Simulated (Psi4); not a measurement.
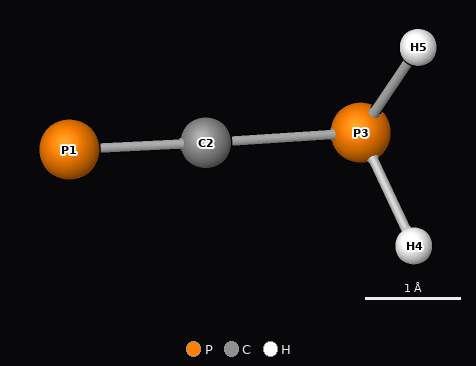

**Figure 1.** The input geometry (ball-and-stick view, seen at a tilt; atoms are numbered from 1 in the order of the input). Bond lengths as drawn: C–P 1.55 to 1.81 Å and H–P 1.42 Å.

**Frequency calculation of CH₂P₂ (part 1 of 2)**

The run: frequency calculation of CH₂P₂, SMILES P#CP. Method and program: HF/3-21G, RHF (Psi4 1.11).

The geometry was optimised with hf/3-21G (4 decimals).

## Input (run.py)
```python
import psi4
from rdkit import Chem

psi4.set_memory(1600000000)
psi4.set_num_threads(1)
psi4.core.set_output_file('ch2p2.out', False)

rd = Chem.SDMolSupplier('ch2p2.sdf', removeHs=False, sanitize=False)[0]
xyz = rd.GetConformer().GetPositions()
atoms = '\n'.join(f'{a.GetSymbol()} {x:.4f} {y:.4f} {z:.4f}' for a, (x, y, z) in zip(rd.GetAtoms(), xyz))
m = psi4.geometry('0 1\n' + atoms + '\nsymmetry c1')

psi4.set_options({
    'basis': '3-21G',
    't': 298.15,
    'rotational_symmetry_number': 1,
})

E = psi4.frequency("scf", molecule=m)
print(f'scf energy: {E:.10f} Eh')
```

## File ch2p2.sdf
```

     RDKit          3D

  5  4  0  0  0  0  0  0  0  0999 V2000
   -0.1845   -1.5447    1.8716 P   0  0  0  0  0  0  0  0  0  0  0  0
   -0.2161   -0.4611    0.7613 C   0  0  0  0  0  0  0  0  0  0  0  0
   -0.3304    0.8534   -0.4789 P   0  0  0  0  0  0  0  0  0  0  0  0
   -0.3511    0.0315   -1.6407 H   0  0  0  0  0  0  0  0  0  0  0  0
    1.0512    1.1898   -0.5416 H   0  0  0  0  0  0  0  0  0  0  0  0
  2  1  3  0
  3  2  1  0
  4  3  1  0
  5  3  1  0
M  END
$$$$
```

Machine: 1 thread of Intel Xeon (Granite Rapids), 64 GiB of memory available, shared host.

Launched with:
```bash
python run.py
```

## The program's output
```
gradient() will perform analytic gradient computation.

   => Loading Basis Set <=

    Name: 3-21G
    Role: ORBITAL
    Keyword: BASIS

         ---------------------------------------------------------
                                   SCF
                              RHF Reference
                        1 Threads,   1525 MiB Core
         ---------------------------------------------------------

  ==> Geometry <==

    Molecular point group: c1
    Full point group: C1

    Geometry (in Angstrom), charge = 0, multiplicity = 1:

       Center              X                  Y                   Z               Mass
    ------------   -----------------  -----------------  -----------------  -----------------
         P            0.050298136970    -1.206187223574     1.212420306864    30.973761998420
         C            0.018698136970    -0.122587223574     0.102120306864    12.000000000000
         P           -0.095601863030     1.191912776426    -1.138079693136    30.973761998420
         H           -0.116301863030     0.370012776426    -2.299879693136     1.007825032230
         H            1.285998136970     1.528312776426    -1.200779693136     1.007825032230

  Running in c1 symmetry.

  Rotational constants: A =      4.35796  B =      0.09158  C =      0.09125 [cm^-1]
  Rotational constants: A = 130648.45144  B =   2745.63439  C =   2735.47930 [MHz]
  Nuclear repulsion =  110.526776718006218

  Charge       = 0
  Multiplicity = 1
  Electrons    = 38
  Nalpha       = 19
  Nbeta        = 19

  ==> Algorithm <==

  SCF Algorithm Type is DF.
  DIIS enabled.
  MOM disabled.
  Fractional occupation disabled.
  Guess Type is SAD.
  Energy threshold   = 1.00e-08
  Density threshold  = 1.00e-08
  Integral threshold = 1.00e-12

  ==> Primary Basis <==

  Basis Set: 3-21G
    Blend: 3-21G
    Number of shells: 23
    Number of basis functions: 39
    Number of Cartesian functions: 39
    Spherical Harmonics?: false
    Max angular momentum: 1

   => Loading Basis Set <=

    Name: (3-21G AUX)
    Role: JKFIT
    Keyword: DF_BASIS_SCF

  ==> Integral Setup <==

  DFHelper Memory: AOs need 0.007 GiB; user supplied 1.118 GiB.
  SCF_SUBTYPE=INCORE selected. In-core MEM_DF algorithm will be used.
  Using in-core AOs.

  ==> MemDFJK: Density-Fitted J/K Matrices <==

    J tasked:                   Yes
    K tasked:                   Yes
    wK tasked:                   No
    Memory [MiB]:              1144
    Algorithm:                 Core
    Schwarz Cutoff:           1E-12
    Mask sparsity (%):       4.8652
    Fitting Condition:        1E-10

   => Auxiliary Basis Set <=

  Basis Set: (3-21G AUX)
    Blend: DEF2-UNIVERSAL-JKFIT
    Number of shells: 113
    Number of basis functions: 439
    Number of Cartesian functions: 439
    Spherical Harmonics?: false
    Max angular momentum: 4

  Minimum eigenvalue in the overlap matrix is 1.4821200513E-02.
  Reciprocal condition number of the overlap matrix is 4.1234730305E-03.
    Using symmetric orthogonalization.

  ==> Pre-Iterations <==

  SCF Guess: Superposition of Atomic Densities via on-the-fly atomic UHF (no occupation information).

   -------------------------
    Irrep   Nso     Nmo
   -------------------------
     A         39      39
   -------------------------
    Total      39      39
   -------------------------

  ==> Iterations <==

                           Total Energy        Delta E     RMS |[F,P]|

   @DF-RHF iter SAD:  -716.03545794514150   -7.16035e+02   0.00000e+00
   @DF-RHF iter   1:  -716.70902946658180   -6.73572e-01   4.16884e-03 DIIS/ADIIS
   @DF-RHF iter   2:  -716.73772947102032   -2.87000e-02   1.12988e-03 DIIS/ADIIS
   @DF-RHF iter   3:  -716.74005121336177   -2.32174e-03   5.24940e-04 DIIS/ADIIS
   @DF-RHF iter   4:  -716.74048243071229   -4.31217e-04   3.82109e-04 DIIS/ADIIS
   @DF-RHF iter   5:  -716.74064563134925   -1.63201e-04   5.80033e-05 DIIS
   @DF-RHF iter   6:  -716.74065681380262   -1.11825e-05   1.98492e-05 DIIS
   @DF-RHF iter   7:  -716.74065844410177   -1.63030e-06   1.02392e-05 DIIS
   @DF-RHF iter   8:  -716.74065922906959   -7.84968e-07   6.16291e-06 DIIS
   @DF-RHF iter   9:  -716.74065967291870   -4.43849e-07   1.34250e-06 DIIS
   @DF-RHF iter  10:  -716.74065968571426   -1.27956e-08   2.93806e-07 DIIS
   @DF-RHF iter  11:  -716.74065968605180   -3.37536e-10   6.60612e-08 DIIS
   @DF-RHF iter  12:  -716.74065968607067   -1.88720e-11   1.33601e-08 DIIS
   @DF-RHF iter  13:  -716.74065968607044    2.27374e-13   2.69926e-09 DIIS
  Energy and wave function converged.

  ==> Post-Iterations <==

    Orbital Energies [Eh]
    ---------------------

    Doubly Occupied:

       1A    -79.422545     2A    -79.396526     3A    -11.239022
       4A     -7.492253     5A     -7.466079     6A     -5.376714
       7A     -5.376637     8A     -5.373932     9A     -5.350571
      10A     -5.347912    11A     -5.347581    12A     -1.000881
      13A     -0.883700    14A     -0.624714    15A     -0.553540
      16A     -0.479650    17A     -0.436494    18A     -0.383309
      19A     -0.346475

    Virtual:

      20A      0.072785    21A      0.086628    22A      0.179257
      23A      0.201857    24A      0.263901    25A      0.290332
      26A      0.500422    27A      0.584119    28A      0.602133
      29A      0.611197    30A      0.664651    31A      0.665515
      32A      0.717877    33A      0.950705    34A      1.044085
      35A      1.057835    36A      1.191345    37A      1.253280
      38A      1.448078    39A      1.824095

    Final Occupation by Irrep:
              A
    DOCC [    19 ]
    NA   [    19 ]
    NB   [    19 ]

  @DF-RHF Final Energy:  -716.74065968607044

   => Energetics <=

    Nuclear Repulsion Energy =            110.5267767180062179
    One-Electron Energy =               -1210.7377992189151428
    Two-Electron Energy =                 383.4703628148384382
    Total Energy =                       -716.7406596860705577

Computation Completed

Properties will be evaluated at   0.000000,   0.000000,   0.000000 [a0]

Properties computed using the SCF density matrix

 Multipole Moments:

 ------------------------------------------------------------------------------------
     Multipole            Electronic (a.u.)      Nuclear  (a.u.)        Total (a.u.)
 ------------------------------------------------------------------------------------

 L = 1.  Multiply by 2.5417464519 to convert [e a0] to [Debye]
 Dipole X            :         -0.8629166            1.1382372            0.2753206
 Dipole Y            :         -1.7488785            1.7927558            0.0438772
 Dipole Z            :          2.9549442           -3.3501600           -0.3952158
 Magnitude           :                                                    0.4836550

 ------------------------------------------------------------------------------------

	total time  =          0 seconds =       0.00 minutes

         ------------------------------------------------------------
                                   SCF GRAD
         ------------------------------------------------------------

  ==> Geometry <==

    Molecular point group: c1
    Full point group: C1

    Geometry (in Angstrom), charge = 0, multiplicity = 1:

       Center              X                  Y                   Z               Mass
    ------------   -----------------  -----------------  -----------------  -----------------
         P            0.050298136970    -1.206187223574     1.212420306864    30.973761998420
         C            0.018698136970    -0.122587223574     0.102120306864    12.000000000000
         P           -0.095601863030     1.191912776426    -1.138079693136    30.973761998420
         H           -0.116301863030     0.370012776426    -2.299879693136     1.007825032230
         H            1.285998136970     1.528312776426    -1.200779693136     1.007825032230

  Nuclear repulsion =  110.526776718006218

  ==> Basis Set <==

  Basis Set: 3-21G
    Blend: 3-21G
    Number of shells: 23
    Number of basis functions: 39
    Number of Cartesian functions: 39
    Spherical Harmonics?: false
    Max angular momentum: 1

  ==> DFJKGrad: Density-Fitted SCF Gradients <==

    Gradient:                    1
    J tasked:                  Yes
    K tasked:                  Yes
    wK tasked:                  No
    Integrals threads:           1
    Memory [MiB]:             1144
    Schwarz Cutoff:          1E-12
    Fitting Condition:       1E-10

   => Auxiliary Basis Set <=

  Basis Set: (3-21G AUX)
    Blend: DEF2-UNIVERSAL-JKFIT
    Number of shells: 113
    Number of basis functions: 439
    Number of Cartesian functions: 439
    Spherical Harmonics?: false
    Max angular momentum: 4

  -Total Gradient:
     Atom            X                  Y                   Z
    ------   -----------------  -----------------  -----------------
       1        0.000054483386     0.000082898177     0.000012685546
       2       -0.000097132498    -0.000179537003    -0.000006686799
       3        0.000024326128     0.000091864775    -0.000014567659
       4        0.000015919994     0.000009553960     0.000017111962
       5        0.000002402990    -0.000004779907    -0.000008543047

	total time  =          0 seconds =       0.00 minutes

  Based on options and gradient (rms=6.41E-05), recommend projecting translations and projecting rotations.
hessian() will perform analytic frequency computation.

   => Loading Basis Set <=

    Name: 3-21G
    Role: ORBITAL
    Keyword: BASIS

         ---------------------------------------------------------
                                   SCF
                              RHF Reference
                        1 Threads,   1525 MiB Core
         ---------------------------------------------------------

  ==> Geometry <==

    Molecular point group: c1
    Full point group: C1

    Geometry (in Angstrom), charge = 0, multiplicity = 1:

       Center              X                  Y                   Z               Mass
    ------------   -----------------  -----------------  -----------------  -----------------
         P            0.050298136970    -1.206187223574     1.212420306864    30.973761998420
         C            0.018698136970    -0.122587223574     0.102120306864    12.000000000000
         P           -0.095601863030     1.191912776426    -1.138079693136    30.973761998420
         H           -0.116301863030     0.370012776426    -2.299879693136     1.007825032230
         H            1.285998136970     1.528312776426    -1.200779693136     1.007825032230

  Running in c1 symmetry.

  Rotational constants: A =      4.35796  B =      0.09158  C =      0.09125 [cm^-1]
  Rotational constants: A = 130648.45144  B =   2745.63439  C =   2735.47930 [MHz]
  Nuclear repulsion =  110.526776718006218

  Charge       = 0
  Multiplicity = 1
  Electrons    = 38
  Nalpha       = 19
  Nbeta        = 19

  ==> Algorithm <==

  SCF Algorithm Type is DF.
  DIIS enabled.
  MOM disabled.
  Fractional occupation disabled.
  Guess Type is SAD.
  Energy threshold   = 1.00e-08
  Density threshold  = 1.00e-08
  Integral threshold = 1.00e-12

  ==> Primary Basis <==

  Basis Set: 3-21G
    Blend: 3-21G
    Number of shells: 23
    Number of basis functions: 39
    Number of Cartesian functions: 39
    Spherical Harmonics?: false
    Max angular momentum: 1

   => Loading Basis Set <=

    Name: (3-21G AUX)
    Role: JKFIT
    Keyword: DF_BASIS_SCF

  ==> Integral Setup <==

  DFHelper Memory: AOs need 0.007 GiB; user supplied 1.118 GiB.
  SCF_SUBTYPE=INCORE selected. In-core MEM_DF algorithm will be used.
  Using in-core AOs.

  ==> MemDFJK: Density-Fitted J/K Matrices <==

    J tasked:                   Yes
    K tasked:                   Yes
    wK tasked:                   No
    Memory [MiB]:              1144
    Algorithm:                 Core
    Schwarz Cutoff:           1E-12
    Mask sparsity (%):       4.8652
    Fitting Condition:        1E-10

   => Auxiliary Basis Set <=

  Basis Set: (3-21G AUX)
    Blend: DEF2-UNIVERSAL-JKFIT
    Number of shells: 113
    Number of basis functions: 439
    Number of Cartesian functions: 439
    Spherical Harmonics?: false
    Max angular momentum: 4

  Minimum eigenvalue in the overlap matrix is 1.4821200513E-02.
  Reciprocal condition number of the overlap matrix is 4.1234730305E-03.
    Using symmetric orthogonalization.

  ==> Pre-Iterations <==

  SCF Guess: Superposition of Atomic Densities via on-the-fly atomic UHF (no occupation information).

   -------------------------
    Irrep   Nso     Nmo
   -------------------------
     A         39      39
   -------------------------
    Total      39      39
   -------------------------

  ==> Iterations <==

                           Total Energy        Delta E     RMS |[F,P]|

   @DF-RHF iter SAD:  -716.03545794473598   -7.16035e+02   0.00000e+00
   @DF-RHF iter   1:  -716.70902946617866   -6.73572e-01   4.16884e-03 DIIS/ADIIS
   @DF-RHF iter   2:  -716.73772947061798   -2.87000e-02   1.12988e-03 DIIS/ADIIS
   @DF-RHF iter   3:  -716.74005121296079   -2.32174e-03   5.24940e-04 DIIS/ADIIS
   @DF-RHF iter   4:  -716.74048243031075   -4.31217e-04   3.82109e-04 DIIS/ADIIS
   @DF-RHF iter   5:  -716.74064563094862   -1.63201e-04   5.80033e-05 DIIS
   @DF-RHF iter   6:  -716.74065681340153   -1.11825e-05   1.98492e-05 DIIS
   @DF-RHF iter   7:  -716.74065844370182   -1.63030e-06   1.02392e-05 DIIS
   @DF-RHF iter   8:  -716.74065922866885   -7.84967e-07   6.16291e-06 DIIS
   @DF-RHF iter   9:  -716.74065967251727   -4.43848e-07   1.34250e-06 DIIS
   @DF-RHF iter  10:  -716.74065968531283   -1.27956e-08   2.93806e-07 DIIS
   @DF-RHF iter  11:  -716.74065968564969   -3.36854e-10   6.60612e-08 DIIS
   @DF-RHF iter  12:  -716.74065968566879   -1.90994e-11   1.33601e-08 DIIS
   @DF-RHF iter  13:  -716.74065968566970   -9.09495e-13   2.69926e-09 DIIS
  Energy and wave function converged.

  ==> Post-Iterations <==

    Orbital Energies [Eh]
    ---------------------

    Doubly Occupied:

       1A    -79.422545     2A    -79.396526     3A    -11.239022
       4A     -7.492253     5A     -7.466079     6A     -5.376714
       7A     -5.376637     8A     -5.373932     9A     -5.350571
      10A     -5.347912    11A     -5.347581    12A     -1.000881
      13A     -0.883700    14A     -0.624714    15A     -0.553540
      16A     -0.479650    17A     -0.436494    18A     -0.383309
      19A     -0.346475

    Virtual:

      20A      0.072785    21A      0.086628    22A      0.179257
      23A      0.201857    24A      0.263901    25A      0.290332
      26A      0.500422    27A      0.584119    28A      0.602133
      29A      0.611197    30A      0.664651    31A      0.665515
      32A      0.717877    33A      0.950705    34A      1.044085
      35A      1.057835    36A      1.191345    37A      1.253280
      38A      1.448078    39A      1.824095

    Final Occupation by Irrep:
              A
    DOCC [    19 ]
    NA   [    19 ]
    NB   [    19 ]

  @DF-RHF Final Energy:  -716.74065968566970

   => Energetics <=

    Nuclear Repulsion Energy =            110.5267767180062179
    One-Electron Energy =               -1210.7377992187784912
    Two-Electron Energy =                 383.4703628151025896
    Total Energy =                       -716.7406596856696979

Computation Completed

Properties will be evaluated at   0.000000,   0.000000,   0.000000 [a0]

Properties computed using the SCF density matrix

 Multipole Moments:

 ------------------------------------------------------------------------------------
     Multipole            Electronic (a.u.)      Nuclear  (a.u.)        Total (a.u.)
 ------------------------------------------------------------------------------------

 L = 1.  Multiply by 2.5417464519 to convert [e a0] to [Debye]
 Dipole X            :         -0.8629166            1.1382372            0.2753206
 Dipole Y            :         -1.7488785            1.7927558            0.0438772
 Dipole Z            :          2.9549442           -3.3501600           -0.3952158
 Magnitude           :                                                    0.4836550

 ------------------------------------------------------------------------------------

	total time  =          0 seconds =       0.00 minutes

         ------------------------------------------------------------
                                   SCF HESS
         ------------------------------------------------------------

  ==> Geometry <==

    Molecular point group: c1
    Full point group: C1
```

Timing: the Psi4 run behind this (5 atoms in its input) took 5.4 s on one thread of Intel Xeon 6975P-C (Granite Rapids). The machine was shared with other jobs.
